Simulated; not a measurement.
# FH6NOSi2···H2: what the fields show

```yaml
atoms:
  - { symbol: Si, position_ang: [-0.1018, -0.3962, -0.2443] }
  - { symbol: H, position_ang: [0.9438, 0.8343, 1.8847] }
  - { symbol: Si, position_ang: [2.1407, -0.0915, -0.8474] }
  - { symbol: H, position_ang: [2.8792, -1.3944, -0.8216] }
  - { symbol: H, position_ang: [2.2010, 0.4561, -2.2376] }
  - { symbol: H, position_ang: [2.8511, 0.8612, 0.0628] }
  - { symbol: N, position_ang: [-0.9482, 1.0774, -0.1477] }
  - { symbol: H, position_ang: [-1.9308, 1.1474, -0.3946] }
  - { symbol: H, position_ang: [-0.6074, 1.8892, 0.3494] }
  - { symbol: O, position_ang: [-0.9253, -1.2603, -1.4021] }
  - { symbol: H, position_ang: [-0.8676, -2.2172, -1.3300] }
  - { symbol: F, position_ang: [-0.1693, -1.3412, 1.0684] }
  - { symbol: H, position_ang: [0.7007, 0.2376, 2.1969] }
```

Not at a stationary point (largest force 1.9 eV/Å).

Computed with RKS PBE0/def2-SVP.

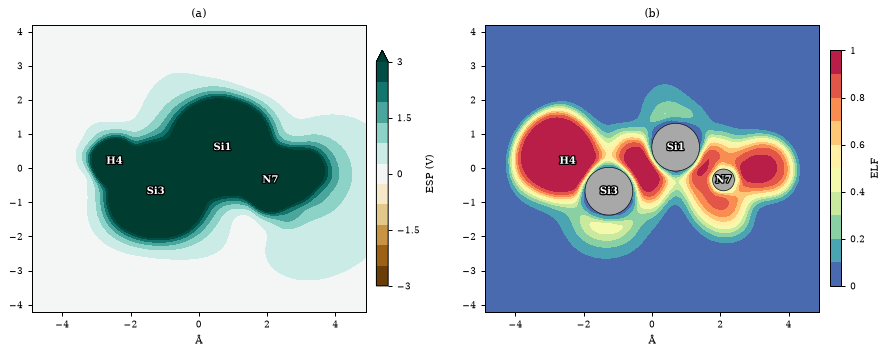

Figure 1. (a) molecular electrostatic potential; (b) ELF on the plane of atoms Si1, Si3 and H4. Grey discs cover the atomic cores in the ELF map.

Q: Read the bonding off the picture.

A:
- The plane passes through Si, H and N nuclei.
- Si–N (1.70 Å): the ELF peaks at about 0.90 between the atoms (a shared but strongly polarised pair).
- Si–Si (2.34 Å): the ELF peaks at about 1 between the atoms, as expected for a covalent bond.
- The potential has no marked negative region in this plane.

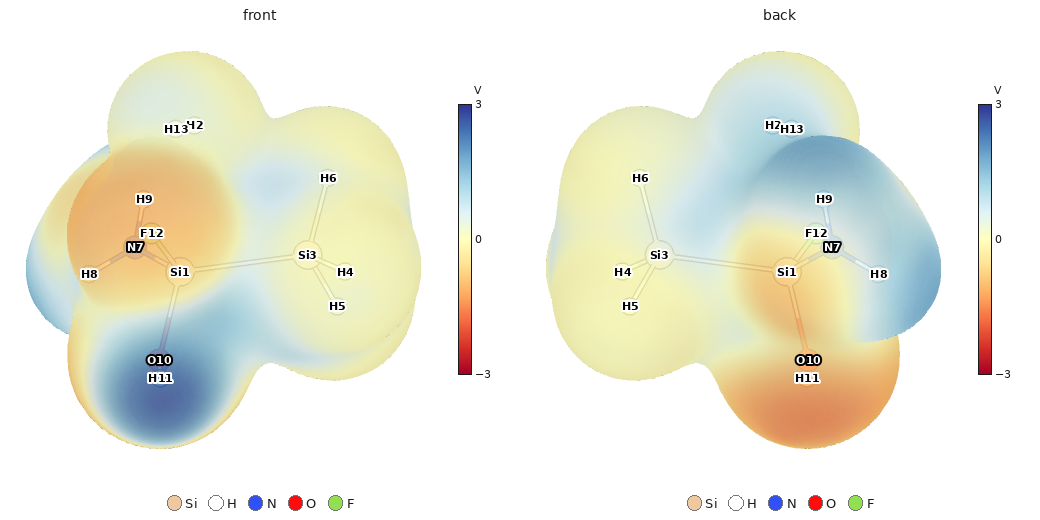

Figure 2. The molecular electrostatic potential painted on the density surface at 0.002 e/bohr³, seen from the front and from behind; red is negative and blue positive.

Q: Where is the surface potential most negative and most positive?

A: The most negative region (about −1.5 V) lies over O10, the most positive (about +2.4 V) over H11. O10 is a likely acceptor of a hydrogen bond.

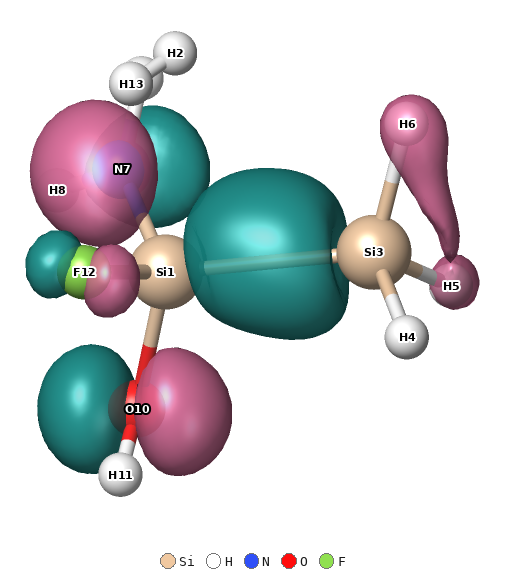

Figure 3. The HOMO−1 at ±0.15 Å⁻³ᐟ² (teal and pink are the two phases), seen at a tilt.

Q: What is the character of this orbital?

A: It lies mainly on O10 (about 25 %), Si3 (about 20 %), N7 (about 20 %) and Si1 (about 20 %). Its energy is −8.19 eV.

A run of the PBE0/def2-SVP relaxation behind this (13 atoms in its input) took 1.9 min of wall time on 4 threads of AMD EPYC 7571, with a peak memory of 0.31 GiB. Launch command: `dft run input.yaml --threads 4 --pin off --max-ram 5120MiB --backend cpu --events-out ev --progress --plain --runs-dir out`. The host was shared, and the program was a development build.
